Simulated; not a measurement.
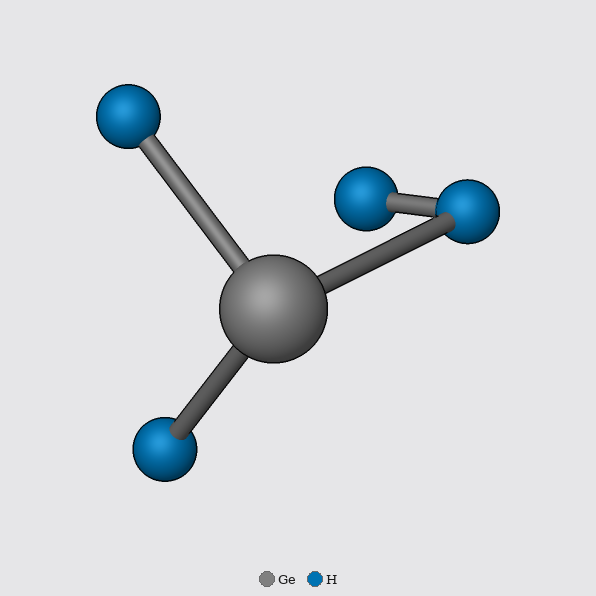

Sticks follow a distance rule. Harmonic vibrations computed with RKS PBE0-D4/def2-TZVP at a stationary point of the same level.

Minimum or transition state?

Answer. A minimum: no imaginary frequency, and the lowest mode lies at 372 cm⁻¹.

How many vibrational modes are there, and where do they lie?

Answer. 9 modes: 372, 551, 658, 713, 923, 1137, 1940, 1952, 3699 cm⁻¹.

Run time: the PBE0-D4/def2-TZVP vibrational analysis behind this (5 atoms in its input) took 8 s on 2 threads (processor not recorded). The program was a development build.
